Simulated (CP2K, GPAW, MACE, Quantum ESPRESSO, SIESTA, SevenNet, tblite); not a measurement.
**CP2K on random wurtzite alloy of AlN and GaN (72 atoms): settings against a plane-wave reference**

Aim: run random wurtzite alloy of AlN and GaN (72 atoms) in CP2K and see how near its forces come to a plane-wave reference.

Program: CP2K 2026.2. Level of theory: the method is named at each step. Results are calculated unless marked as measured.

## (1) Starting point

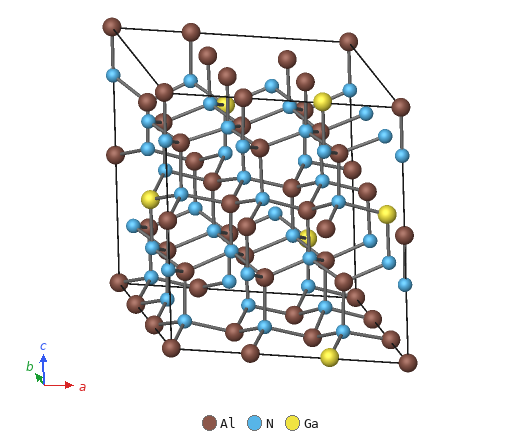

Start, viewed slightly off an axis; aluminium brown, nitrogen blue, gallium yellow. Bonds to atoms that aren't drawn are left out. Some periodic images of atoms are drawn too.

The cell holds 72 atoms: 32 Al, 36 N and 4 Ga. Cell: a = 9.362 Å, b = 9.362 Å, c = 10.009 Å, α = 90.0°, β = 90.0°, γ = 120.0°. It derives from AlN (wurtzite), repeated 3×3×2. Wurtzite AlN, 3 x 3 x 2 conventional cells, 4 of 36 Al sites given to Ga at random (x = 0.111), lattice by Vegard's rule (a = 3.121 Å, c = 5.005 Å); not relaxed, displaced by a Gaussian of 0.02 Å. Then every atom was moved at random, 0.03 Å r.m.s. a Cartesian component.

The yardstick, on the same geometry:

| Property | Result |
| --- | --- |
| method | Kohn-Sham DFT, PBE, SSSP efficiency 1.3.0 pseudopotentials, plane waves (Quantum ESPRESSO 7.5); sssp-pbe-1.3.0-efficiency, cutoffs 70/560 Ry, Γ point |
| r.m.s. force component | 0.9384 eV/Å |
| longest force | 3.495 eV/Å |
| pressure | 5.472 GPa |
| gap (highest filled to lowest empty level) | 3.711 eV |
| time | 3.2 min on 4 MPI ranks of Arm Neoverse V2, shared host |
| CPU time | 13 min |

## (2) PBE, DZVP-MOLOPT-SR, 800/50 Ry, diagonalisation

Method: Kohn-Sham DFT, PBE, GTH-PBE pseudopotentials, Gaussian and plane waves, DZVP-MOLOPT-SR-GTH, diagonalisation.

Contents of input.inp:

```
&GLOBAL
  PROJECT cell
  RUN_TYPE ENERGY_FORCE
  PRINT_LEVEL LOW
&END GLOBAL
&FORCE_EVAL
  METHOD QS
  STRESS_TENSOR ANALYTICAL
  &DFT
    BASIS_SET_FILE_NAME BASIS_MOLOPT
    POTENTIAL_FILE_NAME GTH_POTENTIALS
    &MGRID
      CUTOFF 800
      REL_CUTOFF 50
      NGRIDS 5
    &END MGRID
    &QS
      EPS_DEFAULT 1.0E-12
    &END QS
    &SCF
      SCF_GUESS ATOMIC
      EPS_SCF 5.0E-06
      MAX_SCF 200
      ADDED_MOS 14
      &DIAGONALIZATION
        ALGORITHM STANDARD
      &END DIAGONALIZATION
      &SMEAR ON
        METHOD FERMI_DIRAC
        ELECTRONIC_TEMPERATURE [K] 580
      &END SMEAR
      &MIXING
        METHOD BROYDEN_MIXING
        ALPHA 0.3
        NBROYDEN 12
      &END MIXING
      &PRINT
        &RESTART OFF
        &END RESTART
      &END PRINT
    &END SCF
    &XC
      &XC_FUNCTIONAL PBE
      &END XC_FUNCTIONAL
    &END XC
    &PRINT
      &MULLIKEN ON
      &END MULLIKEN
      &HIRSHFELD ON
        SHAPE_FUNCTION DENSITY
      &END HIRSHFELD
      &MO ON
        EIGENVALUES T
        OCCUPATION_NUMBERS T
        MO_INDEX_RANGE 153 176
        &EACH
          QS_SCF 0
        &END EACH
        ADD_LAST NUMERIC
      &END MO
    &END PRINT
  &END DFT
  &SUBSYS
    &CELL
      A 9.36180 0.00000 0.00000
      B -4.68090 8.10756 0.00000
      C 0.00000 0.00000 10.00920
    &END CELL
    &COORD
      Al 9.34364 0.03146 0.01481
      N -0.02958 1.76534 0.58424
      Al 0.01095 1.84317 2.50350
      N 9.29870 0.06908 3.06652
      Al 9.34883 0.01257 5.01431
      N -0.04264 1.79445 5.54460
      Al -0.02233 1.81439 7.55524
      N 9.34359 0.01938 8.13358
      Al -1.58205 2.78689 0.05265
      N -1.59104 4.46337 0.58324
      Al -1.56183 4.49889 2.48709
      N -1.54605 2.70363 3.09935
      Ga 7.78738 2.72649 4.97707
      N -1.53899 4.49564 5.63088
      Al -1.57494 4.50667 7.49369
      N 7.80549 2.69463 8.04980
      Al 6.22958 5.35156 0.04214
      N -3.09932 7.18930 0.59315
      Al -3.15656 7.20122 2.52212
      N 6.19363 5.41415 3.09294
      Al 6.16610 5.33907 5.03303
      N -3.10147 7.19432 5.61286
      Al -3.06136 7.18743 7.44574
      N 6.15955 5.45809 8.05791
      Al -1.55832 8.09986 0.01251
      N 3.12693 1.78528 0.54961
      Al 3.17112 1.80393 2.47978
      N 3.09262 0.01046 3.11997
      Al -1.55499 8.06929 4.98048
      N 3.18095 1.77750 5.56351
      Al 3.12492 1.80709 7.54544
      N -1.63157 8.09994 8.11376
      Al 1.63363 2.64209 0.00711
      N 1.59623 4.52767 0.53649
      Al 1.52625 4.47813 2.48528
      N 1.56890 2.75276 3.14679
      Al 1.59787 2.69917 5.01811
      N 1.54648 4.57088 5.51877
      Al 1.52246 4.53610 7.54714
      N 1.59815 2.66398 8.01907
      Al -0.02036 5.37556 9.95965
      N -0.02186 7.20235 0.61326
      Al 0.01437 7.21921 2.48729
      N 0.00899 5.44406 3.08674
      Al 0.01259 5.40766 5.02482
      N -0.04601 7.23365 5.63318
      Ga 0.00637 7.24702 7.50860
      N -0.00487 5.45363 8.06631
      Ga 6.24395 0.04670 0.03153
      N 6.21675 1.80807 0.55241
      Al 6.29572 1.81626 2.49619
      N 1.58870 8.06637 3.12908
      Al 6.22195 0.08902 5.05495
      N 6.18375 1.79745 5.63198
      Al 6.26042 1.77604 7.53773
      N 6.25200 0.02416 8.10285
[... 12 atom lines left out ...]
      Al 3.17534 5.34467 4.99009
      N 3.12450 7.16725 5.52638
      Al 3.12268 7.24905 7.49689
      N 3.14954 5.41642 8.14999
    &END COORD
    &KIND Al
      BASIS_SET DZVP-MOLOPT-SR-GTH-q3
      POTENTIAL GTH-PBE-q3
    &END KIND
    &KIND N
      BASIS_SET DZVP-MOLOPT-SR-GTH-q5
      POTENTIAL GTH-PBE-q5
    &END KIND
    &KIND Ga
      BASIS_SET DZVP-MOLOPT-SR-GTH-q13
      POTENTIAL GTH-PBE-q13
    &END KIND
  &END SUBSYS
  &PRINT
    &FORCES ON
    &END FORCES
    &STRESS_TENSOR ON
    &END STRESS_TENSOR
  &END PRINT
&END FORCE_EVAL
```

On the command line:

```
$ OMP_NUM_THREADS=1 mpirun -np 4 cp2k.psmp -i input.inp > output.txt
```

Numbers of over 12 decimals in the logs are rounded to 6 here.

Output:

```text
CP2K| version string:                                       CP2K version 2026.2
 CP2K| Input file name                                                 input.inp
 GLOBAL| Basis set file name                                        BASIS_MOLOPT
 GLOBAL| Potential file name                                      GTH_POTENTIALS
 GLOBAL| Run type                                                   ENERGY_FORCE
 GLOBAL| Total number of message passing processes                             4
 GLOBAL| Number of threads for this process                                    1
 TOTAL NUMBERS AND MAXIMUM NUMBERS
  Total number of            - Atomic kinds:                                   3
                             - Atoms:                                         72
                             - Shell sets:                                    72
                             - Shells:                                       368
                             - Primitive Cartesian functions:                332
                             - Cartesian basis functions:                   1072
                             - Spherical basis functions:                    984
  Maximum angular momentum of- Orbital basis functions:                        3
                             - Local part of the GTH pseudopotential:          2
                             - Non-local part of the GTH pseudopotential:      4
 SCF PARAMETERS         Density guess:                                    ATOMIC
                        max_scf:                                             200
                        eps_scf:                                        5.00E-06
                        added MOs                                        14    0
                        Mixing method:                            BROYDEN_MIXING
                                                charge density mixing in g-space
                        Smear method:                                FERMI_DIRAC
                        Electronic temperature [K]:                        580.0
                        Electronic temperature [a.u.]:                  1.84E-03
                        Accuracy threshold:                             1.00E-10
 Extrapolation method: initial_guess
 Number of electrons:                                                        328
 Number of occupied orbitals:                                                164
 Number of molecular orbitals:                                               178
 Number of orbital functions:                                                984
 Number of independent orbital functions:                                    984
 SCF WAVEFUNCTION OPTIMIZATION
  Step     Update method      Convergence         Total energy    Change
     1 NoMix/Diag. 0.30E+00    1.81589467      -730.9787584822 -7.31E+02
     2 Broy./Diag. 0.30E+00    0.28265775      -676.0125595085  5.50E+01
     3 Broy./Diag. 0.30E+00    0.10652837      -717.3269654637 -4.13E+01
     4 Broy./Diag. 0.30E+00    0.01620103      -726.5179242755 -9.19E+00
[...]
11 Broy./Diag. 0.30E+00    0.00002313      -726.0082695262  4.63E-05
    12 Broy./Diag. 0.30E+00    0.00000132      -726.0085149552 -2.45E-04
  *** SCF run converged in    12 steps ***
  Electronic density on regular grids:       -327.9999999986        0.0000000014
  Core density on regular grids:              327.9999999996       -0.0000000004
  Total charge density on r-space grids:        0.0000000010
  Total charge density g-space grids:           0.0000000010
  Overlap energy of the core charge distribution:               1.10239e-07
  Self energy of the core charge distribution:              -1464.338617
  Core Hamiltonian energy:                                    425.424371
  Hartree energy:                                             475.082722
  Exchange-correlation energy:                               -162.176991
  Electronic entropic energy:                                  -0.000000
  Fermi energy:                                                 0.308380
  Total energy:                                              -726.008515
  Total energy (extrapolated to T->0):                       -726.008515
 MO| EIGENVALUES AND OCCUPATION NUMBERS
 MO|
 MO|  Index      Eigenvalue [a.u.]        Eigenvalue [eV]             Occupation
 MO|    153               0.199793               5.436657               2.000000
 MO|    154               0.201071               5.471433               2.000000
 MO|    155               0.202212               5.502456               2.000000
[...]
MO|    175               0.437225              11.897506               0.000000
 MO|    176               0.438281              11.926226               0.000000
 MO| Sum:                                                             328.000000
 MO| E(Fermi):            0.308380 a.u.          8.391446 eV
 MO| Band gap:            0.138928 a.u.          3.780416 eV
 !-----------------------------------------------------------------------------!
                     Mulliken Population Analysis
 #  Atom  Element  Kind  Atomic population                           Net charge
       1     Al       1          2.161103                              0.838897
       2     N        2          5.810053                             -0.810053
       3     Al       1          2.157577                              0.842423
[...]
71     Al       1          2.167661                              0.832339
      72     N        2          5.815897                             -0.815897
 # Total charge                            328.000000                 -0.000000
 !-----------------------------------------------------------------------------!
 !-----------------------------------------------------------------------------!
                           Hirshfeld Charges
  #Atom  Element  Kind  Ref Charge     Population                    Net charge
      1       Al     1       3.000          2.618                         0.382
      2       N      2       5.000          5.401                        -0.401
      3       Al     1       3.000          2.618                         0.382
[...]
71       Al     1       3.000          2.612                         0.388
     72       N      2       5.000          5.406                        -0.406
  Total Charge                                                           -0.000
 !-----------------------------------------------------------------------------!
 ENERGY| Total FORCE_EVAL ( QS ) energy [hartree]           -726.008623
 FORCES| Atomic forces [hartree/bohr]
 FORCES|   Atom     x               y               z               |f|
 FORCES|      1  4.39797698E-03 -2.80618571E-02 -3.38541969E-03   2.86054381E-02
 FORCES|      2  1.04377005E-02  3.74357373E-02  4.30221009E-03   3.91010106E-02
 FORCES|      3  6.69776579E-03 -1.00945961E-02  4.31158992E-03   1.28588780E-02
[...]
FORCES|     71  1.00779842E-02 -1.53451835E-02 -6.54059974E-03   1.94889678E-02
 FORCES|     72 -2.22265486E-02  3.98971801E-03 -1.93913632E-02   2.97651185E-02
 FORCES| Sum     4.73458322E-05  1.13855145E-03  1.40306504E-03
 FORCES| Total atomic force                                       1.80752111E-03
 STRESS| Analytical stress tensor [bar]
 STRESS|                        x                   y                   z
 STRESS|      x        5.40057061586E+04   1.09935602712E+03   4.09232899581E+03
 STRESS|      y        1.09935602712E+03   6.48178232529E+04  -4.57840940518E+02
 STRESS|      z        4.09232899581E+03  -4.57840940518E+02   3.47359485550E+04
 STRESS| 1/3 Trace                                             5.11864926555E+04
```

Banners, paths, timers and routine set-up lines are dropped from the logs unmarked, and long logs keep their key lines alone; longer cuts are marked.

Against the reference:

```
r.m.s. force component                           : 0.9466 eV/Å
r.m.s. difference of force components            : 49.96 meV/Å
longest difference of force vectors              : 204.2 meV/Å
force difference over r.m.s. force               : 5.324 %
slope of forces against the reference's          : 1.007
correlation of force components                  : 0.9986
gap (highest filled to lowest empty level) : 3.78 eV
gap difference                                   : 0.0699 eV
pressure                                         : 5.119 GPa
pressure difference                              : -0.3534 GPa
```

Length of the force difference by element (eV/Å):

```csv
element,atoms,mean,most
Al,32,0.038,0.11
Ga,4,0.056,0.084
N,36,0.085,0.20
```

Levels nearest the highest filled one (eV from it): -0.77, -0.73, -0.70, -0.68, -0.63, -0.61, -0.54, -0.48, -0.44, -0.21, -0.13, 0.00, 3.78, 4.90, 4.99, 5.21, 5.31, 5.36, 5.44, 5.51, 5.58, 5.62, 5.69, 5.72.

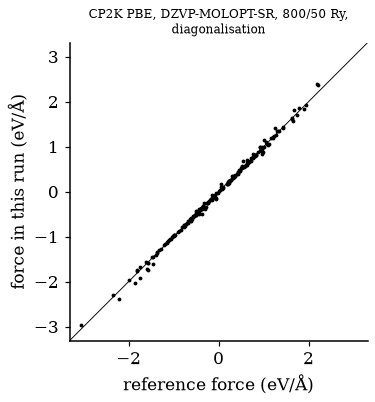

Force components against those of the reference; the line marks equality.

The surroundings of Ga67, one of the 4 Ga atoms, nearest first, numbered as they follow in the input and with coordinates relative to it.

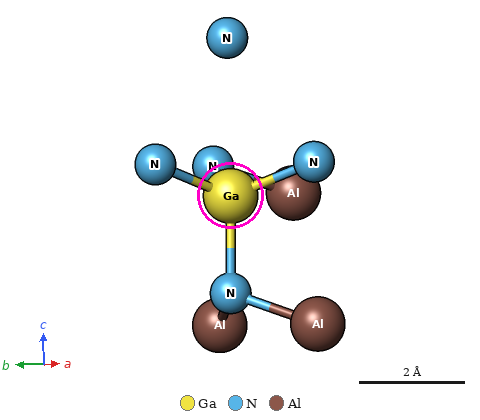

The atoms of the table, within 3.1 Å (arrows a, b, c point along x, y, z); some may hide others; the central atom is ringed.

```csv
atom,x,y,z,distance (Å),Hirshfeld charge (e),Fx,Fy,Fz (eV/Å)
Ga67,0.00,0.00,0.00,0.00,0.45,-0.45,0.27,0.70
N68,0.00,-1.76,0.62,1.87,-0.39,-0.11,-2.39,-0.26
N66,-0.04,0.03,-1.87,1.87,-0.38,1.14,-0.51,-1.72
N4,1.48,0.99,0.57,1.87,-0.39,2.37,-0.07,0.83
N52,-1.55,0.88,0.64,1.89,-0.39,-1.61,1.86,-0.03
N70,-0.02,-0.02,3.03,3.03,-0.41,-0.25,0.75,1.35
Al1,1.52,0.96,-2.48,3.06,0.38,0.23,-1.44,-0.17
Al65,-0.03,-1.77,-2.50,3.06,0.38,0.33,0.80,0.30
Al19,3.07,0.02,0.03,3.07,0.39,0.02,0.77,-0.19
```

Forces lie 5.3 % from the reference's.

[end of part 1 of 3]

[Also dropped from logs without a mark: logging warnings of Python, and SIESTA's first energy breakdown and zero terms.]

[Logs are printed without paths, hosts, clocks, repeated set-up lines and the standing remarks that a program may print on its own settings, such as how far it seeks lower states.]

[Hosts, paths, dates, database ids (printed as entryN), source tags and the programs' standing remarks are cut or masked in the printed files.]
